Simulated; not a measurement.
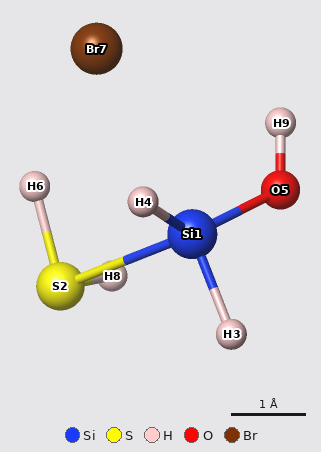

This is the input geometry for a constrained relaxation of SiH$_{5}$SOBr. The picture is a ball-and-stick view, seen at a tilt.

The reaction that was planned forms Si1–Br7, S2–H6 and breaks Si1–S2, H6–Br7 (atoms numbered from 1 in input order).

Level of theory: RKS PBE0-D4/def2-SVP.

The input:
```yaml
crystal:
  periodic: [false, false, false]
  atoms:
    - {symbol: Si, position_ang: [-0.266800, -0.866800, -0.290300]}
    - {symbol: S, position_ang: [0.484100, 0.118000, 1.743400]}
    - {symbol: H, position_ang: [-1.227400, -1.727300, 0.392800]}
    - {symbol: H, position_ang: [0.879100, -1.607300, -0.755200]}
    - {symbol: O, position_ang: [-1.325900, 0.099300, -1.004500]}
    - {symbol: H, position_ang: [1.329200, 0.862100, 0.922700]}
    - {symbol: Br, position_ang: [1.609400, 1.196100, -1.178800]}
    - {symbol: H, position_ang: [-0.424200, 1.088500, 1.728300]}
    - {symbol: H, position_ang: [-1.057300, 0.837400, -1.558400]}
basis:
  gaussian: {orbitals: def2-SVP}
hamiltonian: {xc: pbe0, dispersion: d4}
relax: {f_tol: 0.04, max_steps: 150, escape_saddle: false, constraints: [{distance: [0, 6]}, {distance: [1, 5]}, {distance: [0, 1]}, {distance: [5, 6]}]}
```

Run as
```bash
dft run in.yaml --threads 8 --pin off --events-out ev --progress --plain --max-ram 19148MiB
```

**What does the optimiser find from here?**

H9 moves most after the best rigid fit: 0.28 Å. By element the largest moves are H 0.28 Å, Br 0.14 Å, O 0.08 Å, S 0.06 Å, Si 0.06 Å. Among the contacts that change: Br7–H9 2.717 → 2.324 Å, Si1–O5 1.602 → 1.638 Å, Si1–H4 1.441 → 1.477 Å, Si1–H3 1.459 → 1.489 Å. Among the angles between lasting bonds that change: Si1–O5–H9 122.4° → 108.6°, H3–Si1–O5 97.4° → 103.0°, H4–Si1–O5 133.8° → 128.3°. The energy falls by 16.4 kJ/mol in 6 geometry steps. The largest force component left free by the constraints goes from 1.1 to 0.036 eV/Å.

Step by step:

| step | E − E(0), kJ/mol | largest force component, eV/Å |
| --- | --- | --- |
| 0 | 0.00 | 1.1412 |
| 1 | -3.03 | 1.0055 |
| 2 | -10.95 | 0.7174 |
| 3 | -13.05 | 0.4980 |
| 4 | -15.66 | 0.1718 |
| 5 | -16.21 | 0.1265 |
| 6 | -16.36 | 0.0364 |

Final geometry:

```xyz
9

Si   -0.3114   -0.8546   -0.2544
S     0.5464    0.1234    1.7399
H    -1.2501   -1.7634    0.4606
H     0.8350   -1.6247   -0.7780
O    -1.3173    0.1490   -1.0684
H     1.2583    0.9296    0.8540
Br    1.4968    1.2154   -1.2597
H    -0.4795    1.0020    1.8367
H    -0.7779    0.8232   -1.5308
```

After the run, drawn alike:

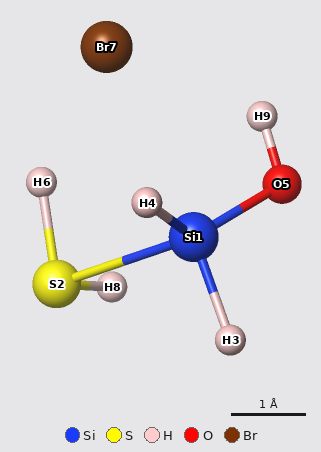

Run time: the PBE0-D4/def2-SVP run behind this (9 atoms in its input) took 11 s of wall time on 8 threads of Arm Neoverse V1. The host was shared with other jobs. The program was a development build.
